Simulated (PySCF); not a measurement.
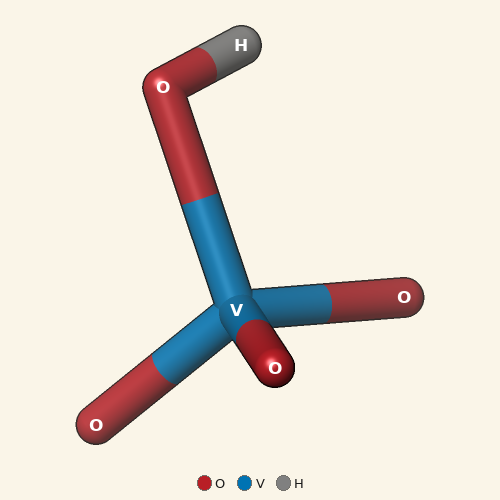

Charge −2, singlet. The computed structure is the end point of a PBE0-D3(BJ)/def2-TZVP optimisation. No frequency run is at hand to confirm it as a minimum. Method: WP04/pcSseg-2 in chloroform (IEF-PCM) (PySCF 2.14.0).

Computed properties:

The species is HO₄V²⁻ (`[O]=[V]([O-])([O-])[OH]`).
- HOMO energy (Kohn–Sham orbital): −5.13 eV
- LUMO energy (Kohn–Sham orbital): −0.18 eV
- HOMO–LUMO gap: 4.95 eV

The WP04/pcSseg-2 NMR shielding run behind this (6 atoms in its input) took 38 s of wall time on one thread of Arm Neoverse N1, with a peak memory of 1.1 GiB. The host was shared with other jobs, which can slow a run.
